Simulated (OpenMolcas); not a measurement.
Run report: C2H6B, energy and gradient calculation (part 1 of 3)

C2H6B, multiplicity 2, SMILES [BH]CC, computed with CASSCF/ANO-RCC-VDZ, DKH2 (OpenMolcas 26.06).

The geometry comes from this level: PBE0-D4/def2-TZVP.

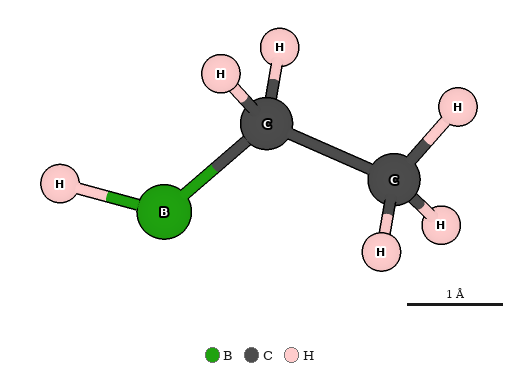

Figure 1. The input geometry (ball-and-stick view, seen at a tilt).

### The input
```
&GATEWAY
  Coord
  9
  bohr
  B     -2.67452938     0.97755532    -1.17843321
  C      0.14645377     0.65554599    -0.56805167
  C      0.95374478    -1.38233466     1.30126541
  H     -3.61995936     2.47024999    -2.58949171
  H      1.09736396     0.39873221    -2.40599930
  H      0.80993662     2.53450068     0.04629829
  H      3.00145200    -1.41011363     1.56620501
  H      0.37284296    -3.25221866     0.65025476
  H      0.07974644    -1.07903362     3.14563811
  Basis
  ANO-RCC-VDZ
  Group
  NoSym

&SEWARD

&RASSCF
  FileOrb
  $CurrDir/step2.RasOrb
  Spin
  2
  Nactel
  7 0 0
  Inactive
  8
  Ras2
  7
  CIRoot
  6 6 1
  RlxRoot
  3
  OrbListing
  Nothing

&ALASKA
```

Run as:
```bash
export MOLCAS_MEM=1860
pymolcas step4.inp > step4.log
```

### Output
```
--- Start Module: gateway ---

                                              &GATEWAY

                       available to each process: 1.9 GB of memory, 1 thread

++    Symmetry information:
      ---------------------

                    Character Table for C1

                             E
                    a        1  x, y, xy, Rz, z, xz, Ry, yz, Rx, I
--

++    Basis set information:
      ----------------------

      Basis set label: B.ANO-RCC...3S2P.

      Electronic valence basis set:
      ------------------
      Associated Effective Charge   5.000000 au
      Associated Actual Charge      5.000000 au
      Nuclear Model: Point charge

      Shell  nPrim  nBasis  Cartesian Spherical Contaminant
         s      14       3        X
         p       9       2        X

      Basis set label: C.ANO-RCC...3S2P.

      Electronic valence basis set:
      ------------------
      Associated Effective Charge   6.000000 au
      Associated Actual Charge      6.000000 au
      Nuclear Model: Point charge

      Shell  nPrim  nBasis  Cartesian Spherical Contaminant
         s      14       3        X
         p       9       2        X

      Basis set label: H.ANO-RCC...2S.

      Electronic valence basis set:
      ------------------
      Associated Effective Charge   1.000000 au
      Associated Actual Charge      1.000000 au
      Nuclear Model: Point charge

      Shell  nPrim  nBasis  Cartesian Spherical Contaminant
         s       8       2        X
--

++    Molecular structure info:
      -------------------------

                    ************************************************
                    **** Cartesian Coordinates / bohr, angstrom ****
                    ************************************************

     Center  Label                x              y              z                     x              y              z
        1      B1              -2.674529       0.977555      -1.178433             -1.415300       0.517300      -0.623600
        2      C2               0.146454       0.655546      -0.568052              0.077500       0.346900      -0.300600
        3      C3               0.953745      -1.382335       1.301265              0.504700      -0.731500       0.688600
        4      H4              -3.619959       2.470250      -2.589492             -1.915600       1.307200      -1.370300
        5      H5               1.097364       0.398732      -2.405999              0.580700       0.211000      -1.273200
        6      H6               0.809937       2.534501       0.046298              0.428600       1.341200       0.024500
        7      H7               3.001452      -1.410114       1.566205              1.588300      -0.746200       0.828800
        8      H8               0.372843      -3.252219       0.650255              0.197300      -1.721000       0.344100
        9      H9               0.079746      -1.079034       3.145638              0.042200      -0.571000       1.664600

                    ***************************************
                    *    InterNuclear Distances / bohr    *
                    ***************************************

               1 B1            2 C2            3 C3            4 H4            5 H5            6 H6
    1 B1       0.000000
    2 C2       2.904170        0.000000
    3 C3       4.988222        2.880802        0.000000
    4 H4       2.261208        4.643839        7.134365        0.000000
    5 H5       4.008632        2.085242        4.115415        5.155385        0.000000
    6 H6       4.008185        2.085211        4.115486        5.155143        3.264642        0.000000
    7 H7       6.741718        4.119832        2.064962        8.727550        4.761920        4.761600
    8 H8       5.524633        4.099530        2.063426        7.693184        4.816125        5.834547
    9 H9       5.523874        4.099355        2.063389        7.692656        5.834382        4.816297

               7 H7            8 H8            9 H9
    7 H7       0.000000
    8 H8       3.337949        0.000000
    9 H9       3.337752        3.321984        0.000000

                    *******************************************
                    *    InterNuclear Distances / angstrom    *
                    *******************************************

               1 B1            2 C2            3 C3            4 H4            5 H5            6 H6
    1 B1       0.000000
    2 C2       1.536820        0.000000
    3 C3       2.639653        1.524455        0.000000
    4 H4       1.196580        2.457414        3.775344        0.000000
    5 H5       2.121277        1.103463        2.177784        2.728112        0.000000
    6 H6       2.121040        1.103446        2.177821        2.727984        1.727574        0.000000
    7 H7       3.567564        2.180121        1.092731        4.618420        2.519900        2.519730
    8 H8       2.923510        2.169378        1.091918        4.071057        2.548584        3.087509
    9 H9       2.923108        2.169285        1.091899        4.070778        3.087422        2.548675

               7 H7            8 H8            9 H9
    7 H7       0.000000
    8 H8       1.766366        0.000000
    9 H9       1.766262        1.757918        0.000000

                    **************************************
                    *    Valence Bond Angles / degree    *
                    **************************************
                          Atom centers                 Phi
                      2 C2       1 B1       4 H4       127.62
                      1 B1       2 C2       3 C3       119.14
                      1 B1       2 C2       5 H5       105.75
                      1 B1       2 C2       6 H6       105.73
                      3 C3       2 C2       5 H5       110.92
                      3 C3       2 C2       6 H6       110.92
                      5 H5       2 C2       6 H6       103.04
                      2 C2       3 C3       7 H7       111.76
                      2 C2       3 C3       8 H8       110.94
                      2 C2       3 C3       9 H9       110.94
                      7 H7       3 C3       8 H8       107.91
                      7 H7       3 C3       9 H9       107.90
                      8 H8       3 C3       9 H9       107.22

           ***************************************************************
           *              Valence Dihedral Angles / degree               *
           ***************************************************************
                    Atom centers                       Phi1     Phi2     Theta
           4 H4       1 B1       2 C2       5 H5        127.62   105.75   -54.40
           4 H4       1 B1       2 C2       6 H6        127.62   105.73    54.43
           3 C3       2 C2       1 B1       4 H4        119.14   127.62  -179.99
           1 B1       2 C2       3 C3       7 H7        119.14   111.76  -179.97
           1 B1       2 C2       3 C3       8 H8        119.14   110.94    59.55
           1 B1       2 C2       3 C3       9 H9        119.14   110.94   -59.51
           5 H5       2 C2       3 C3       7 H7        110.92   111.76    56.95
           5 H5       2 C2       3 C3       8 H8        110.92   110.94   -63.52
           5 H5       2 C2       3 C3       9 H9        110.92   110.94   177.41
           6 H6       2 C2       3 C3       7 H7        110.92   111.76   -56.92
           6 H6       2 C2       3 C3       8 H8        110.92   110.94  -177.39
           6 H6       2 C2       3 C3       9 H9        110.92   110.94    63.55
--

            Nuclear Potential Energy             63.15406530 au

--- Stop Module: gateway /rc=_RC_ALL_IS_WELL_ ---

--- Start Module: seward ---

                                              &SEWARD

                       available to each process: 1.9 GB of memory, 1 thread

               SEWARD will generate:
                  Multipole Moment integrals up to order  2
                  Kinetic Energy integrals
                  Nuclear Attraction integrals (point charge)
                  One-Electron Hamiltonian integrals
                  Velocity integrals
                  Relativistic Douglas-Kroll-Hess integrals:
                    - Parametrization         : EXP
                    - DKH order of Hamiltonian: 2
                    - DKH order of Properties : 0
                         - multipole moment operators
                         - electric potential operators
                         - contact operators
                  Orbital angular momentum around ( -0.3529   0.0414  -0.0916 )
                  Velocity quadrupole around ( -0.3529   0.0414  -0.0916 )
                  Atomic mean-field integrals
                  Two-Electron Repulsion integrals

                   Integrals are discarded if absolute value <: 1.00E-14
                   Integral cutoff threshold is set to       <: 1.00E-16

            Nuclear Potential Energy             63.15406530 au

      Basis set specifications :
      Symmetry species         a
      Basis functions           39

--- Stop Module: seward /rc=_RC_ALL_IS_WELL_ ---
--- Module seward spent 1 second ---

--- Start Module: rasscf ---

                                              &RASSCF

                       available to each process: 1.9 GB of memory, 1 thread

      Header of the ONEINT file:
      --------------------------

      OrdInt status: non-squared

      Cartesian coordinates in angstrom:
      -----------------------------------------------------
      No.  Label        X            Y            Z
      -----------------------------------------------------
       1   B1        -1.41530000   0.51730000  -0.62360000
       2   C2         0.07750000   0.34690000  -0.30060000
       3   C3         0.50470000  -0.73150000   0.68860000
       4   H4        -1.91560000   1.30720000  -1.37030000
       5   H5         0.58070000   0.21100000  -1.27320000
       6   H6         0.42860000   1.34120000   0.02450000
       7   H7         1.58830000  -0.74620000   0.82880000
       8   H8         0.19730000  -1.72100000   0.34410000
       9   H9         0.04220000  -0.57100000   1.66460000
      -----------------------------------------------------
      Nuclear repulsion energy =   63.15406530

++    Wave function specifications:
      -----------------------------

      Number of closed shell electrons          16
      Number of electrons in active shells       7
      Max number of holes in RAS1 space          0
      Max nr of electrons in RAS3 space          0
      Number of inactive orbitals                8
      Number of active orbitals                  7
      Number of secondary orbitals              24
      Spin quantum number                      0.5
      State symmetry                             1
--

++    Orbital specifications:
      -----------------------

      Symmetry species                           1
                                                 a
      Frozen orbitals                            0
      Inactive orbitals                          8
      Active orbitals                            7
      RAS1 orbitals                              0
      RAS2 orbitals                              7
      RAS3 orbitals                              0
      Secondary orbitals                        24
      Deleted orbitals                           0
      Number of basis functions                 39
--

++    CI expansion specifications:
      ----------------------------

      Number of CSFs                           784
      Number of determinants                  1225
      Number of root(s) required                 6
      Root chosen for geometry opt.              3
      CI roots used                              1     2     3     4     5     6
      weights                                0.167 0.167 0.167 0.167 0.167 0.167
      highest root included in the CI            6
      max. size of the explicit Hamiltonian    200
--

++    Optimization specifications:
      ----------------------------

      RASSCF algorithm: Conventional
      Maximum number of macro iterations       200
      Maximum number of SX iterations          100
      Threshold for RASSCF energy            1.000E-08
      Threshold for max MO rotation          1.000E-01
      Threshold for max BLB element          1.000E-04
      Level shift parameter                  5.000E-01
      Make Quasi-Newton update
--

      The MO-coefficients are taken from the file:
      step2.RasOrb
      Title: RASSCF average (pseudo-natural) orbitals

      Total molecular charge    0.00

      ************************************************************************************************************************
      *                                            Wave function control section                                             *
      ************************************************************************************************************************

                                         RASSCF iterations: Energy and convergence statistics
                                         ----------------------------------------------------

          iter iter root      energy       change     param      element    value   shift minimum  type update hh:mm:ss
 Nr of preliminary CI iterations:   4
        1   1    5    0  -103.67850131    0.00E+00   1.08E-04    5  31 1  9.23E-05   0.32   0.00    SX    NO    0:00:00
        2   1    4    0  -103.67850139   -7.81E-08* -4.64E-05   10  37 1 -2.56E-05   0.32   0.00    SX    NO    0:00:00
        3   1    4    0  -103.67850140   -8.66E-09  -3.18E-05    5  11 1  1.40E-05   0.32   0.00    SX    NO    0:00:00
        4   6    5    0  -103.67850269   -1.29E-06*  8.23E-05    3  11 1 -5.99E-05   0.32   0.00    SX    NO    0:00:00
        5   1    5    0  -103.67850272   -3.00E-08*  1.31E-04    5  31 1 -6.11E-05   0.32   1.44    QN   YES    0:00:00
        6   4    5    0  -103.67850274   -1.71E-08*  5.34E-05    5  31 1  4.53E-05   0.32   0.70    QN   YES    0:00:00
        7   3    4    0  -103.67850274   -8.57E-09  -2.75E-05    8  21 1  3.10E-05   0.32   0.77    QN   YES    0:00:00
      Convergence after  7 iterations
        8   1    4    0  -103.67850275   -2.79E-09  -2.75E-05    8  21 1  1.59E-05   0.32   0.77    QN   YES    0:00:00

      ************************************************************************************************************************
                                                      Wave function printout:
                       occupation of active orbitals, and spin coupling of open shells (u,d: Spin up or down)
      ************************************************************************************************************************

      Note: transformation to natural orbitals
      has been made, which may change the order of the CSFs.
```

Run time: the OpenMolcas run behind this (9 atoms in its input) needed 6.3 s (wall time) on one thread of Intel Xeon 6975P-C (Granite Rapids). The host was shared, so the time is rough.
